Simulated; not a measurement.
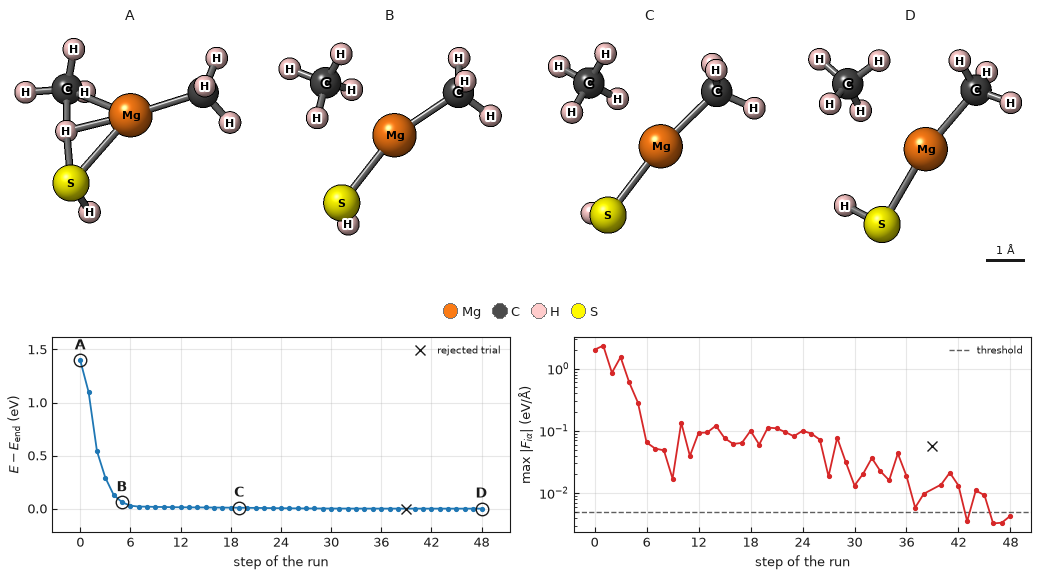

Frames of a relaxation of C2H8MgS (started from a transition state, displaced along its imaginary mode), marked on the history of the run. The picture is a ball-and-stick view, seen at a tilt.

These are results of RKS PBE0-D4/def2-TZVP, not measurements. (force threshold 0.005 eV/Å; at most 200 steps)

Question: Describe the path.

Answer: Over 47 accepted moves (48 points after the start) the energy falls by 1.396 eV. Largest force component: 2 eV/Å at the start, 0.0043 eV/Å at the end. The line search rejected the trial step at point 39 of the run, counted from 0. The forces were under the threshold at step 43 (counted from 0), but the run went on from there. The S atom moves most after the best rigid fit: 1.42 Å. Largest moves by element: S 1.42 Å, H 1.09 Å, Mg 1.00 Å, C 0.23 Å. Near-neighbour distances that change, for instance: H–S 1.713 → 3.501 Å, H–Mg 1.841 → 2.846 Å, C–Mg 2.258 → 3.004 Å, H–Mg 2.513 → 2.826 Å. Bonds break, among them: C–Mg (2.26 → 3.00 Å), H–Mg (1.84 → 2.85 Å), H–S (1.71 → 3.50 Å). Bond angles that change, for instance: C–Mg–S 139.9° → 168.4°, H–C–H 90.6° → 108.3°, H–C–H 127.3° → 110.8°. Among other motions, groups turn about C–Mg by about 55°. From step 0 to 5: S and H atoms move most (0.72 Å), energy −1.336 eV. From step 5 to 19: an H atom moves most (0.56 Å), energy −0.052 eV. From step 19 to 48: H atoms move most (0.64 Å), energy −0.008 eV.

```
step  E − E(0), eV  largest force component, eV/Å  note
   0        0.0000                         2.0205      
   1       -0.2982                         2.3481      
   2       -0.8553                         0.8612      
   3       -1.1045                         1.5352      
   4       -1.2676                         0.5999      
   5       -1.3363                         0.2851      
   6       -1.3686                         0.0651      
   7       -1.3772                         0.0519      
   8       -1.3776                         0.0486      
   9       -1.3802                         0.0170      
  10       -1.3811                         0.1356      
  12       -1.3833                         0.0928      
  14       -1.3846                         0.1211      
  16       -1.3861                         0.0616      
  18       -1.3871                         0.1003      
  20       -1.3887                         0.1129      
  22       -1.3905                         0.0958      
  24       -1.3924                         0.1002      
  26       -1.3938                         0.0722      
  28       -1.3946                         0.0775      
  30       -1.3953                         0.0132      
  32       -1.3956                         0.0365      
  34       -1.3959                         0.0160      
  36       -1.3960                         0.0188      
  38       -1.3961                         0.0097      
  40       -1.3961                         0.0137      
  42       -1.3962                         0.0132      
  44       -1.3962                         0.0110      
  46       -1.3962                         0.0032      
  48       -1.3962                         0.0043
```

The PBE0-D4/def2-TZVP run behind this (12 atoms in its input) took 1.7 min on 4 threads of virtual AMD Turin. Command: `dft run in.yaml --threads 4 --pin off --events-out ev --progress --plain --max-ram 9574MiB`. The host was shared with other jobs. The program was a development build.
